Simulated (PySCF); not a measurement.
# CH₉BN₂: NMR shifts at several levels of theory

Aim: compute the NMR shifts of CH₉BN₂ (`C[NH2+][BH2-]N`) at several levels, and see how far they spread and what each costs.

Programs: PySCF 2.14.0, with density-fitted response routines of our own. Each step states its level of theory. These are calculated values for one molecule in the gas phase, unless marked as measured. Atoms are numbered from 0 throughout.

**1. The starting structure**

13 atoms, charge 0, multiplicity 1; geometry from: PBE0-D3(BJ)/def2-SVP.

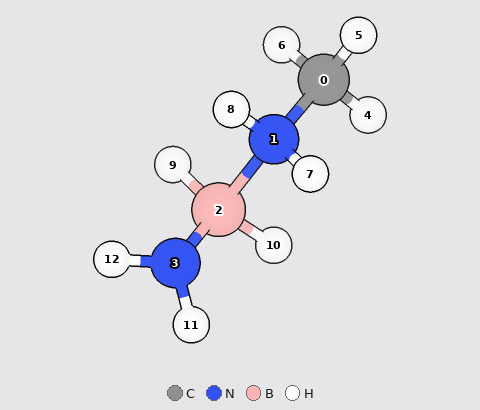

The starting geometry (carbon grey, nitrogen blue, boron pink, hydrogen white), atoms numbered.

**2. NMR shieldings: PBE0/pcSseg-2**

What the job is given:

```
{"job": {"kind": "nmr", "xc": "PBE0", "basis": "pcSseg-2", "pop": false}, "charge": 0, "multiplicity": 1}
C     -1.967405    -0.025390    -0.479186
N     -0.639010    -0.314218     0.051177
B      0.541136     0.839504    -0.250449
N      1.775269     0.320204     0.409745
H     -2.314577     0.926835    -0.057265
H     -2.695007    -0.817753    -0.248542
H     -1.891730     0.098753    -1.567398
H     -0.650694    -0.429979     1.065850
H     -0.268042    -1.192301    -0.315306
H      0.562585     0.883192    -1.483372
H      0.056256     1.853598     0.258019
H      2.147099     0.908473     1.146638
H      2.538300     0.088610    -0.216233
```

With the program's defaults for keys left out, this is: GIAO PBE0/pcSseg-2 NMR shielding, non-relativistic, gas phase.

Launch:

```bash
OMP_NUM_THREADS=1 python probes_run.py task.json out
```

This one command runs all jobs of the session in turn.

The program printed:

```text
coarse grid: 9880 points
cycle   1  E = -177.6856251737  dE =  1.277e-01  |g| = 5.092e-01  |ddm| = 2.114e+00
cycle   2  E = -177.6441354815  dE =  4.149e-02  |g| = 6.804e-01  |ddm| = 9.639e-01
cycle   3  E = -177.7541530869  dE = -1.100e-01  |g| = 7.582e-02  |ddm| = 5.922e-01
cycle   4  E = -177.7553324074  dE = -1.179e-03  |g| = 2.580e-02  |ddm| = 6.855e-02
cycle   5  E = -177.7554951884  dE = -1.628e-04  |g| = 3.951e-03  |ddm| = 2.118e-02
cycle   6  E = -177.7554983489  dE = -3.161e-06  |g| = 2.035e-03  |ddm| = 4.136e-03
final grid: 92752 points
cycle   7  E = -177.7599942409  dE = -9.593e-05  |g| = 9.931e-03  |ddm| = 4.291e-02
cycle   8  E = -177.7599799737  dE =  1.427e-05  |g| = 1.295e-02  |ddm| = 1.381e-02
cycle   9  E = -177.7600163207  dE = -3.635e-05  |g| = 8.569e-04  |ddm| = 7.800e-03
cycle  10  E = -177.7600164655  dE = -1.448e-07  |g| = 2.985e-04  |ddm| = 6.800e-04
cycle  11  E = -177.7600164847  dE = -1.915e-08  |g| = 6.013e-05  |ddm| = 2.043e-04
cycle  12  E = -177.7600164854  dE = -6.986e-10  |g| = 2.701e-05  |ddm| = 5.056e-05
converged SCF energy = -177.7600164854

GIAO shielding tensors (ppm)
atom      isotropic    diamagn.    paramagn.     s11        s22        s33       span
  0 C      156.245     238.289     -82.043    139.501    143.082    186.153     46.652
  1 N      192.717     313.791    -121.074    180.251    182.784    215.117     34.866
  2 B      106.860     187.426     -80.566     84.676    112.275    123.630     38.955
  3 N      240.139     312.235     -72.096    228.204    232.510    259.703     31.499
  4 H       28.810      28.217       0.593     24.729     27.462     34.238      9.509
  5 H       29.104      27.132       1.972     24.410     26.885     36.018     11.608
  6 H       28.801      28.288       0.514     24.699     27.455     34.250      9.551
  7 H       29.139      32.401      -3.262     23.886     27.291     36.239     12.352
  8 H       29.141      32.573      -3.432     23.893     27.298     36.233     12.340
  9 H       28.561      30.868      -2.308     25.025     29.807     30.850      5.825
 10 H       28.598      30.873      -2.275     25.042     29.862     30.889      5.847
 11 H       30.900      30.846       0.055     24.082     27.377     41.242     17.160
 12 H       30.962      30.990      -0.028     24.166     27.429     41.291     17.124
```

It took 23 s on 1 thread of Arm Neoverse V1, shared host; peak memory 1.1 GiB.

Shifts follow as δ = σ(reference) − σ, with reference shieldings (ppm) from runs at the same level and on the same kind of geometry: 1H TMS 31.25, 13C TMS 184.1, 15N NH3 261.7, 11B BF3·OEt2 99.1. The references are single molecules in the gas phase, so shifts against H2O, NH3, PH3, H3PO4 or CFCl3 are not on the usual liquid scales and can be off by tens of ppm. Atoms listed in one row are averaged.

| atoms | environment | σ (ppm) | δ (ppm) |
| --- | --- | --- | --- |
| C0 | methyl carbon bonded to N | 156.2 | 27.9 |
| H9, H10 | hydrogen on a boron bonded to 2 N | 28.58 | 2.67 |
| H4, H5, H6 | hydrogen on a methyl carbon bonded to N | 28.91 | 2.34 |
| H7, H8 | hydrogen on a donor nitrogen of a Lewis adduct | 29.14 | 2.11 |
| H11, H12 | hydrogen on a nitrogen bonded to B | 30.93 | 0.31 |
| N1 | donor nitrogen of a Lewis adduct | 192.7 | 69.0 |
| N3 | nitrogen bonded to B, 2 H | 240.1 | 21.5 |
| B2 | boron bonded to 2 N, 2 H | 106.9 | -7.8 |

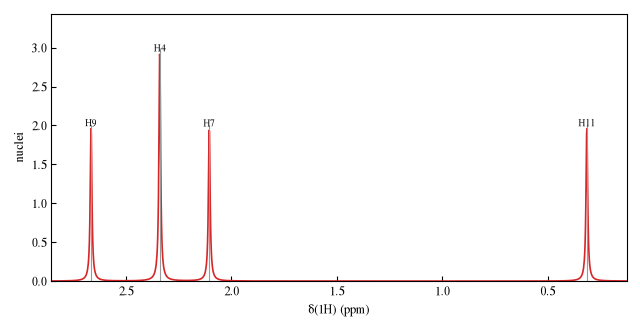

1H lines at the computed shifts, without couplings. Lines are broadened to a width of 0.01 ppm (Lorentzian).

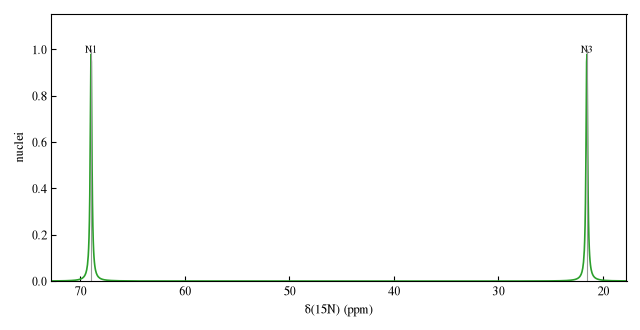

15N lines at the computed shifts, without couplings. Lines are broadened to a width of 0.19 ppm (Lorentzian).

**3. Shielding tensors: mPW1PW91/pcSseg-2**

Same as in step 2 but for these lines:

```diff
@@ -1,2 +1,2 @@
-{"job": {"kind": "nmr", "xc": "PBE0", "basis": "pcSseg-2", "pop": false}, "charge": 0, "multiplicity": 1}
+{"job": {"kind": "nmr", "xc": "mPW1PW91", "basis": "pcSseg-2", "pop": false}, "charge": 0, "multiplicity": 1}
 C     -1.967405    -0.025390    -0.479186
```

Level: GIAO mPW1PW91/pcSseg-2 NMR shielding, non-relativistic, gas phase.

The program printed:

```text
coarse grid: 9880 points
cycle   1  E = -177.8625991929  dE =  1.275e-01  |g| = 5.155e-01  |ddm| = 2.107e+00
cycle   2  E = -177.8211689345  dE =  4.143e-02  |g| = 6.855e-01  |ddm| = 9.759e-01
cycle   3  E = -177.9321854537  dE = -1.110e-01  |g| = 7.519e-02  |ddm| = 6.091e-01
cycle   4  E = -177.9333414568  dE = -1.156e-03  |g| = 2.600e-02  |ddm| = 6.863e-02
cycle   5  E = -177.9335071739  dE = -1.657e-04  |g| = 4.080e-03  |ddm| = 2.193e-02
cycle   6  E = -177.9335105428  dE = -3.369e-06  |g| = 2.107e-03  |ddm| = 4.266e-03
final grid: 92752 points
cycle   7  E = -177.9381179516  dE = -9.338e-05  |g| = 8.280e-03  |ddm| = 4.143e-02
cycle   8  E = -177.9381084785  dE =  9.473e-06  |g| = 1.072e-02  |ddm| = 1.159e-02
cycle   9  E = -177.9381332755  dE = -2.480e-05  |g| = 7.113e-04  |ddm| = 6.386e-03
cycle  10  E = -177.9381333685  dE = -9.300e-08  |g| = 2.990e-04  |ddm| = 5.871e-04
cycle  11  E = -177.9381333879  dE = -1.945e-08  |g| = 5.247e-05  |ddm| = 2.005e-04
cycle  12  E = -177.9381333884  dE = -5.383e-10  |g| = 2.280e-05  |ddm| = 4.537e-05
converged SCF energy = -177.9381333884

GIAO shielding tensors (ppm)
atom      isotropic    diamagn.    paramagn.     s11        s22        s33       span
  0 C      155.406     238.662     -83.256    138.709    142.293    185.215     46.506
  1 N      192.432     313.784    -121.352    179.957    182.733    214.606     34.649
  2 B      106.755     187.675     -80.920     84.667    112.149    123.449     38.781
  3 N      239.709     312.243     -72.533    227.474    232.720    258.934     31.460
  4 H       28.859      28.240       0.619     24.790     27.519     34.268      9.477
  5 H       29.157      27.144       2.013     24.491     26.941     36.039     11.547
  6 H       28.851      28.314       0.537     24.761     27.512     34.280      9.519
  7 H       29.175      32.420      -3.245     23.922     27.333     36.271     12.350
  8 H       29.179      32.593      -3.414     23.930     27.341     36.266     12.336
  9 H       28.638      30.967      -2.329     25.105     29.886     30.923      5.817
 10 H       28.675      30.969      -2.295     25.122     29.941     30.960      5.838
 11 H       30.978      30.897       0.081     24.167     27.490     41.277     17.110
 12 H       31.038      31.039      -0.000     24.250     27.541     41.323     17.073
```

Run time: 23 s. Hardware: 1 thread of Arm Neoverse V1, shared host; peak memory 1.1 GiB.

In short: δ C0 28.1, N1 68.1, N3 20.8, B2 -7.6, H9 2.64, H4 2.34 ppm (means over like atoms).

**4. NMR shieldings: WP04/pcSseg-2**

Same as in step 3 but for these lines:

```diff
@@ -1,2 +1,2 @@
-{"job": {"kind": "nmr", "xc": "mPW1PW91", "basis": "pcSseg-2", "pop": false}, "charge": 0, "multiplicity": 1}
+{"job": {"kind": "nmr", "xc": "WP04", "basis": "pcSseg-2", "pop": false}, "charge": 0, "multiplicity": 1}
 C     -1.967405    -0.025390    -0.479186
```

Level: GIAO WP04/pcSseg-2 NMR shielding, non-relativistic, gas phase.

The program printed:

```text
coarse grid: 9880 points
cycle   1  E = -182.3633168552  dE =  8.931e-02  |g| = 7.936e-01  |ddm| = 2.044e+00
cycle   2  E = -182.1440077524  dE =  2.193e-01  |g| = 1.227e+00  |ddm| = 1.646e+00
cycle   3  E = -182.5077779072  dE = -3.638e-01  |g| = 1.359e-01  |ddm| = 1.296e+00
cycle   4  E = -182.5112795014  dE = -3.502e-03  |g| = 5.860e-02  |ddm| = 1.176e-01
cycle   5  E = -182.5120675017  dE = -7.880e-04  |g| = 1.318e-02  |ddm| = 4.232e-02
cycle   6  E = -182.5121008647  dE = -3.336e-05  |g| = 5.707e-03  |ddm| = 9.961e-03
cycle   7  E = -182.5121073189  dE = -6.454e-06  |g| = 6.915e-04  |ddm| = 2.817e-03
final grid: 92752 points
cycle   8  E = -182.5232020402  dE = -1.727e-04  |g| = 9.879e-03  |ddm| = 6.226e-02
cycle   9  E = -182.5231814355  dE =  2.060e-05  |g| = 1.391e-02  |ddm| = 1.318e-02
cycle  10  E = -182.5232229304  dE = -4.149e-05  |g| = 1.198e-03  |ddm| = 7.882e-03
cycle  11  E = -182.5232231602  dE = -2.298e-07  |g| = 5.846e-04  |ddm| = 1.015e-03
cycle  12  E = -182.5232232363  dE = -7.604e-08  |g| = 8.837e-05  |ddm| = 3.672e-04
cycle  13  E = -182.5232232376  dE = -1.368e-09  |g| = 3.846e-05  |ddm| = 6.438e-05
cycle  14  E = -182.5232232379  dE = -2.866e-10  |g| = 4.669e-06  |ddm| = 1.805e-05
converged SCF energy = -182.5232232379

GIAO shielding tensors (ppm)
atom      isotropic    diamagn.    paramagn.     s11        s22        s33       span
  0 C      141.485     238.285     -96.800    124.585    128.171    171.697     47.112
  1 N      181.266     313.950    -132.684    168.480    172.816    202.503     34.023
  2 B       99.154     186.028     -86.874     77.940    104.438    115.084     37.145
  3 N      228.287     313.515     -85.228    213.130    225.197    246.533     33.403
  4 H       29.180      28.705       0.475     25.367     27.910     34.263      8.895
  5 H       29.472      27.603       1.870     25.178     27.353     35.886     10.708
  6 H       29.175      28.794       0.381     25.344     27.903     34.277      8.933
  7 H       29.310      32.446      -3.136     24.273     27.550     36.109     11.836
  8 H       29.323      32.630      -3.307     24.292     27.566     36.112     11.820
  9 H       29.440      31.682      -2.242     26.034     30.613     31.673      5.638
 10 H       29.477      31.664      -2.187     26.051     30.670     31.711      5.660
 11 H       31.389      31.237       0.152     24.809     28.330     41.028     16.218
 12 H       31.442      31.371       0.071     24.885     28.378     41.064     16.179
```

It took 24 s on 1 thread of Arm Neoverse V1, shared host; peak memory 1.1 GiB.

In short: δ C0 30.6, N1 63.5, N3 16.4, B2 -5.0, H4 2.34, H7 2.29 ppm (means over like atoms).

**5. Shielding tensors: B97-2/pcSseg-2**

Same as in step 4 but for these lines:

```diff
@@ -1,2 +1,2 @@
-{"job": {"kind": "nmr", "xc": "WP04", "basis": "pcSseg-2", "pop": false}, "charge": 0, "multiplicity": 1}
+{"job": {"kind": "nmr", "xc": "B97-2", "basis": "pcSseg-2", "pop": false}, "charge": 0, "multiplicity": 1}
 C     -1.967405    -0.025390    -0.479186
```

With the program's defaults for keys left out, this is: GIAO B97-2/pcSseg-2 NMR shielding, non-relativistic, gas phase.

The program printed:

```text
coarse grid: 9880 points
cycle   1  E = -177.8402321358  dE =  1.108e-01  |g| = 5.219e-01  |ddm| = 2.118e+00
cycle   2  E = -177.7864358152  dE =  5.380e-02  |g| = 7.228e-01  |ddm| = 1.040e+00
cycle   3  E = -177.9118765013  dE = -1.254e-01  |g| = 7.862e-02  |ddm| = 6.721e-01
cycle   4  E = -177.9131687830  dE = -1.292e-03  |g| = 2.737e-02  |ddm| = 7.309e-02
cycle   5  E = -177.9133527140  dE = -1.839e-04  |g| = 4.717e-03  |ddm| = 2.338e-02
cycle   6  E = -177.9133571866  dE = -4.473e-06  |g| = 2.445e-03  |ddm| = 4.829e-03
final grid: 92752 points
cycle   7  E = -177.9152081318  dE = -1.168e-04  |g| = 4.765e-03  |ddm| = 4.706e-02
cycle   8  E = -177.9152057567  dE =  2.375e-06  |g| = 5.828e-03  |ddm| = 7.670e-03
cycle   9  E = -177.9152136485  dE = -7.892e-06  |g| = 5.755e-04  |ddm| = 3.990e-03
cycle  10  E = -177.9152136984  dE = -4.990e-08  |g| = 2.969e-04  |ddm| = 4.787e-04
cycle  11  E = -177.9152137176  dE = -1.924e-08  |g| = 4.320e-05  |ddm| = 1.921e-04
cycle  12  E = -177.9152137180  dE = -3.834e-10  |g| = 1.556e-05  |ddm| = 3.965e-05
converged SCF energy = -177.9152137180

GIAO shielding tensors (ppm)
atom      isotropic    diamagn.    paramagn.     s11        s22        s33       span
  0 C      155.182     238.818     -83.636    138.644    142.165    184.737     46.093
  1 N      191.985     314.203    -122.217    179.577    182.500    213.879     34.303
  2 B      107.191     187.842     -80.651     85.569    112.639    123.365     37.796
  3 N      239.180     312.657     -73.476    226.260    232.448    258.834     32.573
  4 H       28.913      28.313       0.600     24.884     27.588     34.267      9.383
  5 H       29.205      27.116       2.089     24.579     27.013     36.023     11.444
  6 H       28.905      28.400       0.505     24.854     27.581     34.279      9.426
  7 H       29.243      32.591      -3.348     24.054     27.419     36.256     12.202
  8 H       29.247      32.776      -3.529     24.064     27.427     36.252     12.188
  9 H       28.729      31.140      -2.411     25.210     29.975     31.002      5.792
 10 H       28.767      31.132      -2.365     25.228     30.030     31.041      5.813
 11 H       31.043      30.972       0.071     24.285     27.592     41.251     16.966
 12 H       31.103      31.125      -0.021     24.368     27.643     41.299     16.930
```

Wall time 23 s (1 thread of Arm Neoverse V1, shared host); peak memory 1.1 GiB.

Key values: δ C0 28.3, N1 67.6, N3 20.4, B2 -7.1, H9 2.61, H4 2.35 ppm (means over like atoms).

**6. Shielding tensors: BHandHLYP/pcSseg-2**

Same as in step 5 but for these lines:

```diff
@@ -1,2 +1,2 @@
-{"job": {"kind": "nmr", "xc": "B97-2", "basis": "pcSseg-2", "pop": false}, "charge": 0, "multiplicity": 1}
+{"job": {"kind": "nmr", "xc": "BHandHLYP", "basis": "pcSseg-2", "pop": false}, "charge": 0, "multiplicity": 1}
 C     -1.967405    -0.025390    -0.479186
```

Level: GIAO BHandHLYP/pcSseg-2 NMR shielding, non-relativistic, gas phase.

The program printed:

```text
coarse grid: 9880 points
cycle   1  E = -177.8073157667  dE =  1.995e-01  |g| = 4.479e-01  |ddm| = 2.101e+00
cycle   2  E = -177.8221283760  dE = -1.481e-02  |g| = 4.215e-01  |ddm| = 6.219e-01
cycle   3  E = -177.8613932780  dE = -3.926e-02  |g| = 5.401e-02  |ddm| = 2.950e-01
cycle   4  E = -177.8619725552  dE = -5.793e-04  |g| = 1.871e-02  |ddm| = 4.608e-02
cycle   5  E = -177.8620609513  dE = -8.840e-05  |g| = 2.313e-03  |ddm| = 1.544e-02
cycle   6  E = -177.8620624674  dE = -1.516e-06  |g| = 6.337e-04  |ddm| = 3.017e-03
final grid: 92752 points
cycle   7  E = -177.8685473964  dE = -4.227e-05  |g| = 3.865e-03  |ddm| = 2.673e-02
cycle   8  E = -177.8685477730  dE = -3.766e-07  |g| = 3.676e-03  |ddm| = 4.474e-03
cycle   9  E = -177.8685505334  dE = -2.760e-06  |g| = 2.865e-04  |ddm| = 2.065e-03
cycle  10  E = -177.8685505492  dE = -1.576e-08  |g| = 1.696e-04  |ddm| = 3.092e-04
cycle  11  E = -177.8685505559  dE = -6.711e-09  |g| = 2.075e-05  |ddm| = 1.142e-04
cycle  12  E = -177.8685505561  dE = -1.620e-10  |g| = 9.962e-06  |ddm| = 2.733e-05
converged SCF energy = -177.8685505561

GIAO shielding tensors (ppm)
atom      isotropic    diamagn.    paramagn.     s11        s22        s33       span
  0 C      156.323     235.105     -78.782    140.115    143.482    185.372     45.257
  1 N      194.094     312.841    -118.747    181.962    184.799    215.521     33.559
  2 B      108.718     184.128     -75.410     88.026    113.656    124.471     36.445
  3 N      241.777     311.906     -70.129    228.991    235.974    260.366     31.375
  4 H       28.989      28.135       0.854     24.891     27.604     34.472      9.582
  5 H       29.276      27.258       2.017     24.613     27.061     36.153     11.540
  6 H       28.985      28.193       0.791     24.869     27.598     34.487      9.618
  7 H       29.283      32.403      -3.120     23.879     27.423     36.548     12.669
  8 H       29.292      32.583      -3.291     23.895     27.435     36.545     12.650
  9 H       28.919      30.752      -1.833     25.379     30.169     31.210      5.831
 10 H       28.954      30.765      -1.810     25.392     30.236     31.235      5.843
 11 H       31.127      31.138      -0.011     24.237     27.588     41.556     17.319
 12 H       31.187      31.277      -0.090     24.317     27.645     41.599     17.283
```

Wall time 23 s (1 thread of Arm Neoverse V1, shared host); peak memory 1.1 GiB.

Key values: δ C0 27.9, N1 65.7, N3 18.0, B2 -5.2, H9 2.51, H4 2.37 ppm (means over like atoms).

**7. NMR shieldings: CAM-B3LYP/pcSseg-2**

Same as in step 6 but for these lines:

```diff
@@ -1,2 +1,2 @@
-{"job": {"kind": "nmr", "xc": "BHandHLYP", "basis": "pcSseg-2", "pop": false}, "charge": 0, "multiplicity": 1}
+{"job": {"kind": "nmr", "xc": "CAM-B3LYP", "basis": "pcSseg-2", "pop": false}, "charge": 0, "multiplicity": 1}
 C     -1.967405    -0.025390    -0.479186
```

With the program's defaults for keys left out, this is: GIAO CAM-B3LYP/pcSseg-2 NMR shielding, non-relativistic, gas phase.

The program printed:

```text
coarse grid: 9880 points
cycle   1  E = -177.8201813795  dE =  2.027e-01  |g| = 4.776e-01  |ddm| = 2.104e+00
cycle   2  E = -177.8238184928  dE = -3.637e-03  |g| = 5.126e-01  |ddm| = 6.762e-01
cycle   3  E = -177.8797846347  dE = -5.597e-02  |g| = 5.243e-02  |ddm| = 3.282e-01
cycle   4  E = -177.8803400281  dE = -5.554e-04  |g| = 1.897e-02  |ddm| = 4.722e-02
cycle   5  E = -177.8804291228  dE = -8.909e-05  |g| = 2.984e-03  |ddm| = 1.654e-02
cycle   6  E = -177.8804314828  dE = -2.360e-06  |g| = 1.331e-03  |ddm| = 3.745e-03
final grid: 92752 points
cycle   7  E = -177.8898945937  dE = -6.965e-05  |g| = 5.718e-03  |ddm| = 2.823e-02
cycle   8  E = -177.8898940615  dE =  5.322e-07  |g| = 6.020e-03  |ddm| = 6.323e-03
cycle   9  E = -177.8899012542  dE = -7.193e-06  |g| = 4.078e-04  |ddm| = 3.152e-03
cycle  10  E = -177.8899012808  dE = -2.667e-08  |g| = 2.507e-04  |ddm| = 4.098e-04
cycle  11  E = -177.8899012950  dE = -1.419e-08  |g| = 2.768e-05  |ddm| = 1.664e-04
cycle  12  E = -177.8899012953  dE = -2.495e-10  |g| = 1.493e-05  |ddm| = 3.797e-05
converged SCF energy = -177.8899012953

GIAO shielding tensors (ppm)
atom      isotropic    diamagn.    paramagn.     s11        s22        s33       span
  0 C      154.536     234.574     -80.037    137.440    140.994    185.175     47.734
  1 N      190.193     311.117    -120.924    177.310    179.743    213.527     36.217
  2 B      105.263     183.781     -78.518     83.073    110.266    122.450     39.377
  3 N      240.737     310.303     -69.566    227.707    233.925    260.578     32.871
  4 H       28.852      28.114       0.738     24.822     27.509     34.223      9.401
  5 H       29.139      27.444       1.696     24.499     26.967     35.952     11.454
  6 H       28.846      28.144       0.702     24.798     27.502     34.237      9.439
  7 H       29.225      32.108      -2.883     24.012     27.513     36.149     12.136
  8 H       29.230      32.256      -3.026     24.026     27.521     36.141     12.115
  9 H       28.693      30.478      -1.786     25.209     29.926     30.943      5.734
 10 H       28.729      30.513      -1.784     25.222     29.985     30.979      5.757
 11 H       30.985      30.981       0.004     24.208     27.473     41.274     17.066
 12 H       31.048      31.091      -0.043     24.290     27.530     41.323     17.032
```

It took 32 s on 1 thread of Arm Neoverse V1, shared host; peak memory 1.1 GiB.

In short: δ C0 28.0, N1 71.6, N3 21.1, B2 -7.4, H9 2.63, H4 2.39 ppm (means over like atoms).

(Continued in part 2 of 2.)
